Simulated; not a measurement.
# Bands, cutoff and cost in G0W0 for SnS (rocksalt (001) film, 2 layers)

How do accuracy and time trade against each other in G0W0 on SnS (rocksalt (001) film, 2 layers)?

Calculated with an electronic-structure code; G0W0 on PBEsol, plane waves, PAW; PAW set soft_1.

### 1. The starting structure

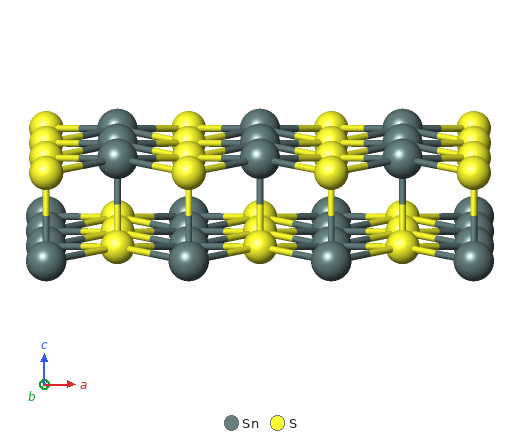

The cell as given, nearly edge on (tin teal, sulfur yellow). 3×3×1 cells are drawn. Some periodic images of atoms are drawn too.

The cell holds 4 atoms: 2 Sn and 2 S. Its edges and angles: a = 4.101 Å, b = 4.101 Å, c = 28.700 Å, α = 90.0°, β = 90.0°, γ = 90.0°. It derives from SnS. Vacuum lies along c.

The structure was relaxed with PBEsol (ions only). The runs that relaxed it are not among those shown. The Coulomb interaction is cut off across the vacuum.

### 2. 162 empty bands, screening to 28 eV

Now the one-shot GW correction: screening in the RPA, then the self-energy of the levels asked for. This step takes PAW set soft_1 files.

input.yaml reads:

```yaml
crystal:
  lattice:
    - [4.1012193309, 0.0, 0.0]
    - [0.0, 4.1012193309, 0.0]
    - [0.0, 0.0, 28.7]
  atoms:
    - { symbol: Sn, position: [0.0, 0.0, 0.4521656595] }
    - { symbol: S, position: [0.5, 0.5, 0.4588981289] }
    - { symbol: Sn, position: [0.5, 0.5, 0.5478343405] }
    - { symbol: S, position: [0.0, 0.0, 0.5411018711] }
  periodic: [true, true, false]
kpoints:
  mp_grid: { grid: [4, 4, 1] }
hamiltonian:
  xc: pbesol
  pseudopotentials: { kind: paw, paw: { folder: soft_1 }, xc_functional: pbe }
scf:
  occupations: { method: fixed }
gw:
  n_empty_bands: 162
  ecut_chi: 28
  qp_bands: [v2, c2]
  qp_kpoints: band_edges
  screening: { model: contour_deformation }
```

Run with:

```console
> dft run input.yaml --threads 8 --pin off --max-ram 17510MiB --backend cpu --events-out ev --progress --plain --runs-dir out
```

Numbers of over 12 decimals in the logs are rounded to 6 here.

The log of the run:

```text
Engine: dft, aarch64-unknown-linux-gnu
Pseudopotentials: kind: paw
Pseudopotential: Sn, paw, valence charge 14, recommended cutoff 420 eV (normal), soft_1/Sn.paw
Pseudopotential: S, paw, valence charge 6, recommended cutoff 420 eV (normal), soft_1/S.paw
Functional definition: PBEsol
  exchange = pbesol_x
  correlation = pbesol_c
Crystal: 4 atoms, lattice volume = 482.734 Å³
Basis set: ecut = 420 eV, 9447 PW (Γ)
Bands: 24, of which v1, the nominal top of the filled ones, is band 20 counted from 1 (19 counted from 0)
Symmetry: 16 space group operations
Space group: P4/nmm (ITA 129), of the structure as read, at distance tolerance 7.8e-5 Å
k-points: 6 of 16
Non-local potential: Sn, projectors of the file, l = 0: 2, l = 1: 2, l = 2: 2, l = 3: 1
Non-local potential: S, projectors of the file, l = 0: 2, l = 1: 2, l = 2: 1
PAW form: soft (Blöchl's): semilocal exchange-correlation on the pseudo side does not see the compensation charge
PAW frozen core: Sn, regenerated for the run's functional, and the local potential with it (the file was generated under x = pbe(κ = 0.804, μ = 0.219515), c = pbe(β = 0.066725))
PAW frozen core: S, regenerated for the run's functional, and the local potential with it (the file was generated under x = pbe(κ = 0.804, μ = 0.219515), c = pbe(β = 0.066725))
PAW one-centre angular grid: Sn, 590 points (default); XC on 64 Gauss nodes
PAW one-centre angular grid: S, 110 points (default); XC on 64 Gauss nodes
Initial density: superposition of atomic densities (neutral atoms: chi_scale 0, normalization atom)
Initial wavefunctions: pseudopotential atomic-orbital guess
Functional: x = pbesol(κ = 0.804, μ = 0.123457), c = pbesol(β = 0.046)
SCF iter   1: F=—  HF=-13671.811488 eV  |F-HF|=—  |Δ(HF+E_count)|=         —  Δρ=1.50e-2  dr2=2.50e0  ethr=3.10e-3  ⟨swp⟩=7.5  Hψ=767  notcnv=0  defer=10
preconditioner: auto → Resta (q_TF=auto, 1.801 Å⁻¹)  ε∞=1.4  [insulator: Δε(μ)=2.025 eV  Ē_g=15.944 eV  n_scr=52 (ndim 8)  ℏωp=10.7 eV  f_vac=0.739  ε∞_Penn≈1.4  vacuum switching on, ρ_ref=1.8e-2 e/Å³]
SCF iter   2: F=—  HF=-13671.134026 eV  |F-HF|=—  |Δ(HF+E_count)|=   6.77e-1  Δρ=6.99e-3  dr2=2.48e-1  ethr=3.10e-3  ⟨swp⟩=4.5  Hψ=330  notcnv=0  defer=11
SCF iter   3: F=—  HF=-13671.092253 eV  |F-HF|=—  |Δ(HF+E_count)|=   4.18e-2  Δρ=3.00e-3  dr2=3.89e-2  ethr=6.19e-4  ⟨swp⟩=3.5  Hψ=272  notcnv=0  defer=12
SCF iter   4: F=—  HF=-13671.090750 eV  |F-HF|=—  |Δ(HF+E_count)|=   1.50e-3  Δρ=9.56e-4  dr2=8.45e-3  ethr=9.74e-5  ⟨swp⟩=4.2  Hψ=331  notcnv=0  defer=12
SCF iter   5: F=—  HF=-13671.089143 eV  |F-HF|=—  |Δ(HF+E_count)|=   1.61e-3  Δρ=2.43e-4  dr2=1.87e-4  ethr=2.11e-5  ⟨swp⟩=4.2  Hψ=340  notcnv=0  defer=12
SCF iter   6: F=—  HF=-13671.089161 eV  |F-HF|=—  |Δ(HF+E_count)|=   1.79e-5  Δρ=5.83e-5  dr2=1.60e-5  ethr=4.67e-7  ⟨swp⟩=3.7  Hψ=372  notcnv=0  defer=12
SCF iter   7: F=—  HF=-13671.089171 eV  |F-HF|=—  |Δ(HF+E_count)|=   1.07e-5  Δρ=1.71e-5  dr2=1.39e-6  ethr=4.01e-8  ⟨swp⟩=2.8  Hψ=242  notcnv=0  defer=12
SCF iter   8: F=-13671.089173 eV  HF=-13671.089173 eV  |F-HF|=2.06e-8  |Δ(HF+E_count)|=   1.25e-6  Δρ=2.27e-6  dr2=1.99e-8  ethr=2.50e-10  ⟨swp⟩=17.0  Hψ=1021  notcnv=0
SCF 1 converged in 8 iterations: F = -13671.089173 eV  dr2 = 1.99e-8
  greatest PAW one-centre occupation: 0.993 electrons in one spin orbital (limit 2), on the Sn atom at site 2 (counted from 0), in its partial waves of l = 2
NSCF: frozen V_eff on 6 k-points
G₀W₀ screening: q 1/6
[... further progress lines ...]
SCF converged after 8 iterations
Free energy (F): -13671.089173 eV
Harris-Foulkes:  -13671.089173 eV  (|F-HF|=2.06e-8)
Internal energy: -13671.089173 eV  (E = F + TS)
E sigma→0 (E₀):  -13671.089173 eV
Fermi energy:    -4.803010 eV
--- Per-component energies (eV) ---
  E_band       = -704.619707
  E_kinetic    = 542.203557
  E_local      = -50303.772897  (includes V_loc(G=0)·N_el)
  E_nonlocal   = 363.844367
  E_hartree    = 24839.508307
  E_xc         = -424.368253
  E_vxc        = -324.112769  (∫ρ·V_xc dr)
  E_paw        = -9773.432783  (= ΣΔE_a)
  E_vpaw       = -661.791298  (= ΣTr[D̂ρ^β])
  E_aug_tail   = 0.000577  (compensation charges beyond the density's cutoff)
  E_ewald      = 21084.234374
  E_core_change = 0.693578  (= ΣΔE_core)
  E_smearing   = -0.000000  (= −TS)
  E_closure    = 0.000000  (closes the sum)
  Σ components = -13671.089173   (vs F -13671.089173, Δ=0.00e0)
--- Band table (eV; the first three rows and the last of 6) ---
  k-point 0: bands = [... 16 lower, -7.9165, -6.5389, -6.5389, -4.8898, -2.9368, -0.8207 (-0.8207°), -0.6423, 0.1254]
  k-point 1: bands = [... 16 lower, -7.2050, -6.2747, -5.2164, -5.1973, -2.4961, -2.2183, -1.4923, -0.8087]
  k-point 2: bands = [... 16 lower, -6.4304, -6.4304, -4.8582, -4.8582, -2.8820, -2.8820, -2.1718, -2.1718]
  k-point 5: bands = [... 16 lower, -8.0513, -8.0513, -6.3800, -6.3800, -0.5814, -0.5814, 0.1874, 0.1874]
  ° read free of the cell's end (the report's vacuum.weakly_bound_levels)
--- G₀W₀: contour deformation, 6 samples at zero and on the imaginary axis and 1 off it, 16 q-points, 162 empty bands' worth ---
  eigenvalues of the whole cell's RPA ε∞ on this k-mesh (on a slab, of 1 + 4πα/V) = 1.1763, 3.8439, 3.8439; static W/v taken at q = 0 is 0.472056
  gw.qp_kpoints: band_edges: 4 of 6 stored k-points solved, in 1 pass; an edge of the gap read off the rows below is read off those points alone
    valence top: of the k-points left out ik 4 came nearest to being solved in a further pass, in band 19 (counted from 1, as in the quasiparticle table): it holds the edge there only if its correction is more favourable than any solved in that band by at least 1.288 eV; those differ by 0.134 eV
    conduction bottom: of the k-points left out ik 4 came nearest to being solved in a further pass, in band 22 (counted from 1, as in the quasiparticle table): it holds the edge there only if its correction is more favourable than any solved in that band by at least 1.172 eV; those differ by 0.331 eV
    ik  band        ε_KS         Σx   Σc(E_QP)       V_xc       Z   E_QP_lin       E_QP  E_QP is
     0    19     -6.5389   -17.1637     2.8021   -14.3536  0.6853    -6.5470    -6.5470  root
     0    20     -4.8898   -17.3287     2.0929   -15.3017  0.7143    -4.8241    -4.8239  root
     0    21     -2.9368    -5.3672    -2.8290    -8.7392  0.7550    -2.3824    -2.3939  root
     0    22     -0.8207    -5.2027    -3.7494    -9.5505  0.7442    -0.2043    -0.2222  root
     1    19     -5.2164   -16.3860     1.6026   -14.9089  0.7189    -5.0914    -5.0909  root
     1    20     -5.1973   -16.3309     1.9130   -14.4345  0.7133    -5.1809    -5.1808  root
     1    21     -2.4961    -5.7185    -2.9760    -9.3170  0.7492    -1.8575    -1.8737  root
     1    22     -2.2183    -8.2051    -3.0850   -12.1196  0.7369    -1.3586    -1.3889  root
     2    19     -4.8582   -14.5588     1.0004   -13.6782  0.7278    -4.7389    -4.7385  root
     2    20     -4.8582   -14.5588     1.0004   -13.6782  0.7278    -4.7389    -4.7385  root
     2    21     -2.8820    -9.5218    -2.6348   -12.9628  0.7377    -2.0501    -2.0759  root
     2    22     -2.8820    -9.5218    -2.6348   -12.9628  0.7377    -2.0501    -2.0759  root
     3    19     -5.8393   -15.6600     1.7257   -13.9991  0.7099    -5.7747    -5.7744  root
     3    20     -4.8030   -16.3745     1.6468   -14.8463  0.7205    -4.6849    -4.6844  root
     3    21     -2.7529    -7.5700    -3.0529   -11.4164  0.7436    -1.9327    -1.9593  root
     3    22     -1.8546    -9.4097    -3.0191   -13.3587  0.7276    -0.8805    -0.9247  root
```

The job ended after 13 s (8 threads of Arm Neoverse V1, shared host; peak memory 1.7 GiB).

The column dr2 measures how far the density is from self-consistency, as an energy; F and HF (Harris–Foulkes) agree once it is small.

Numbers from this step:

```
bands summed                                 : 182
plane waves in the screening matrix          : 169
q-points in the mesh                         : 16
G0W0 gap on the mesh                         : 2.291 eV
k of the valence top                         : 0.25, 0.25, 0
k of the conduction bottom                   : 0, 0, 0
starting gap on the mesh                     : 1.866 eV
Z at the valence top                         : 0.7205
Z at the conduction bottom                   : 0.7550
least direct G0W0 gap on the computed points : 2.430 eV
```

The gap on the mesh goes from 1.87 eV to 2.29 eV, a correction of +0.42 eV. Between the two edge states, bare exchange in place of the xc potential would open the gap by 4.90 eV, and correlation takes back 4.48 eV.

### 3. 387 empty bands, screening to 50 eV

Another rung: the empty bands reach about as high as the screening cutoff, so the two stay in balance.

input.yaml: that of step 2 with these lines changed.

```diff
@@ -18,5 +18,6 @@
   occupations: { method: fixed }
+  convergence: { dr2_threshold: 1.0e-10 }
 gw:
-  n_empty_bands: 162
-  ecut_chi: 28
+  n_empty_bands: 387
+  ecut_chi: 50.0
   qp_bands: [v2, c2]
```

The log of the run:

```text
[...]
Crystal: 4 atoms, lattice volume = 482.734 Å³
Basis set: ecut = 420 eV, 9447 PW (Γ)
Bands: 24, of which v1, the nominal top of the filled ones, is band 20 counted from 1 (19 counted from 0)
Symmetry: 16 space group operations
[...]
k-points: 6 of 16
[...]
SCF iter   1: F=—  HF=-13671.811488 eV  |F-HF|=—  |Δ(HF+E_count)|=         —  Δρ=1.50e-2  dr2=2.50e0  ethr=3.10e-3  ⟨swp⟩=7.5  Hψ=767  notcnv=0  defer=10
[...]
SCF iter  10: F=-13671.089173 eV  HF=-13671.089173 eV  |F-HF|=5.09e-11  |Δ(HF+E_count)|=  2.13e-10  Δρ=7.96e-8  dr2=5.49e-11  ethr=1.00e-12  ⟨swp⟩=19.8  Hψ=873  notcnv=0
SCF 1 converged in 10 iterations: F = -13671.089173 eV  dr2 = 5.49e-11
[...]
NSCF: frozen V_eff on 6 k-points
G₀W₀ screening: q 1/6
[... further progress lines ...]
SCF converged after 10 iterations
Free energy (F): -13671.089173 eV
[...]
Internal energy: -13671.089173 eV  (E = F + TS)
E sigma→0 (E₀):  -13671.089173 eV
Fermi energy:    -4.802909 eV
[...]
--- Band table (eV; the first three rows and the last of 6) ---
  k-point 0: bands = [... 16 lower, -7.9164, -6.5388, -6.5388, -4.8897, -2.9366, -0.8205 (-0.8205°), -0.6423, 0.1253]
  k-point 1: bands = [... 16 lower, -7.2049, -6.2746, -5.2163, -5.1972, -2.4959, -2.2182, -1.4922, -0.8086]
  k-point 2: bands = [... 16 lower, -6.4303, -6.4303, -4.8581, -4.8581, -2.8819, -2.8819, -2.1717, -2.1717]
  k-point 5: bands = [... 16 lower, -8.0512, -8.0512, -6.3799, -6.3799, -0.5813, -0.5813, 0.1876, 0.1876]
  ° read free of the cell's end (the report's vacuum.weakly_bound_levels)
[...]
bands read: the sum over 407 bands ends inside a degenerate multiplet in 3 slots, whose members it reads at an even weight; the widest, k=2: bands 407 to 408 (counted from 1) at 1/2 each
[...]
0    19     -6.5388   -17.1637     2.5685   -14.3535  0.6800    -6.7815    -6.7804  root
     0    20     -4.8897   -17.3287     1.8234   -15.3017  0.7078    -5.0947    -5.0933  root
     0    21     -2.9366    -5.3672    -2.9816    -8.7391  0.7533    -2.5407    -2.5463  root
     0    22     -0.8205    -5.2027    -3.9081    -9.5505  0.7441    -0.3701    -0.3808  root
     1    19     -5.2163   -16.3859     1.3371   -14.9089  0.7130    -5.3569    -5.3562  root
     1    20     -5.1972   -16.3310     1.6522   -14.4345  0.7081    -5.4437    -5.4415  root
     1    21     -2.4959    -5.7185    -3.1418    -9.3169  0.7472    -2.0312    -2.0394  root
     1    22     -2.2182    -8.2051    -3.3076   -12.1196  0.7330    -1.5965    -1.6113  root
[...]
3    19     -5.8392   -15.6600     1.4480   -13.9991  0.7056    -6.0541    -6.0521  root
     3    20     -4.8029   -16.3745     1.3500   -14.8463  0.7148    -4.9821    -4.9811  root
     3    21     -2.7527    -7.5701    -3.2601   -11.4165  0.7402    -2.1532    -2.1665  root
     3    22     -1.8545    -9.4097    -3.2670   -13.3587  0.7224    -1.1466    -1.1724  root
```

It took 45 s on 8 threads; peak memory 4 GiB; 5.6 min of CPU time.

This step gave:

- bands summed: 407
- plane waves in the screening matrix: 413
- q-points in the mesh: 16
- G0W0 gap on the mesh: 2.435 eV
- k of the valence top: 0.25, 0.25, 0
- k of the conduction bottom: 0, 0, 0
- starting gap on the mesh: 1.866 eV
- Z at the valence top: 0.7148
- Z at the conduction bottom: 0.7533
- least direct G0W0 gap on the computed points: 2.547 eV

Against the run with 4×4×1 mesh, 162 empty bands, screening to 28 eV, PAW set soft_1 files, the gap moves by +0.14 eV.

### 4. Convergence and cost

Times are wall times on 8 threads of Arm Neoverse V1, shared host, good to a factor of about two.

```tsv
mesh	files	frequency	bands summed	cutoff (eV)	start (eV)	G0W0 (eV)	time	host memory (GiB)
4×4×1	PAW set soft_1	contour deformation	182	28	1.866	2.291	13 s	1.7
4×4×1	PAW set soft_1	contour deformation	407	50	1.866	2.435	45 s	4.0
```

The parts of the quasiparticle energy at the two band edges (eV; QP = start + Σx + Σc − Vxc):

```tsv
run	edge	start	Σx	Σc	Vxc	Z	QP
182 bands	valence top	-4.80	-16.37	1.65	-14.85	0.72	-4.68
182 bands	conduction bottom	-2.94	-5.37	-2.83	-8.74	0.76	-2.39
407 bands	valence top	-4.80	-16.37	1.35	-14.85	0.71	-4.98
407 bands	conduction bottom	-2.94	-5.37	-2.98	-8.74	0.75	-2.55
```

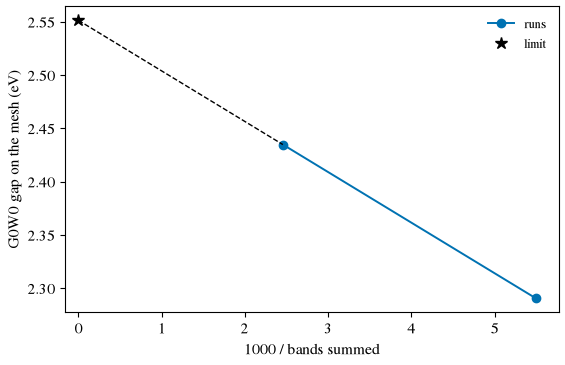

The gap against one over the number of bands; the dashed line carries the two highest rungs to the limit.

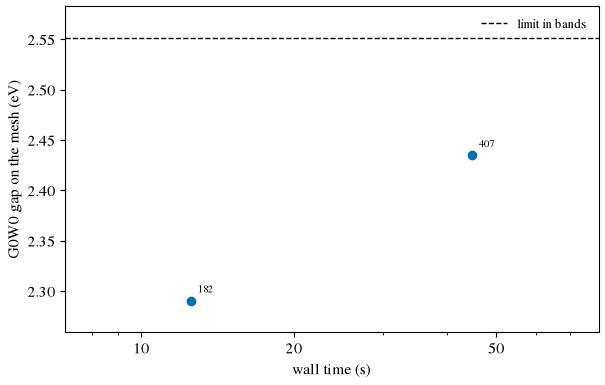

Result against wall time.

### 5. Outcome

| Item | Value |
| --- | --- |
| 182 bands, 28 eV | 2.291 eV |
| 407 bands, 50 eV | 2.435 eV |
| estimated limit in bands and cutoff | 2.55 eV |
| mesh and start | 4×4×1, PBEsol |

In words: A line in one over the bands through the two rungs gives 2.55 eV, +0.12 eV from the top rung; with two points alone it is an unchecked estimate. The rungs stand 0.26 eV (182 bands) and 0.12 eV (407 bands) from it. From 182 to 407 bands the gap moves by +0.14 eV while the time grows 3.6-fold. Σc changes by −0.30 eV at the valence top and −0.15 eV at the conduction bottom, so both edges matter. The 4×4×1 mesh misses a band edge: over a band path and its finer mesh (run apart) the PBEsol gap is 1.16 eV, so the G0W0 gap over the zone may lie about 0.71 eV below its value on the mesh. In a film the band edges may be surface states, so its gap need not approach the bulk's. At these cutoffs the gaps of films stand short of the band limit, often by tenths of an eV, while the trend with thickness is less touched. The mesh in the plane is coarse for a sheet; gap and any exciton binding can still move on denser ones. The many-body steps are scalar-relativistic: spin-orbit coupling is not in them.

[Paths, hosts, dates, memory and timing lines, banners, echoed tables and standing remarks are left out of the program output.]

[Logs are printed without paths, hosts, clocks, repeated set-up lines and the standing remarks that a program may print on its own settings, such as how far it seeks lower states.]

[Runs of the session that timed out or met a known fault of the program may be left out.]

[Cells called generated may have been cut or substituted from an entry of the Crystallography Open Database or the Materials Project.]

[Hosts, paths, dates, database ids (printed as entryN), source tags and the programs' standing remarks are cut or masked in the printed files.]
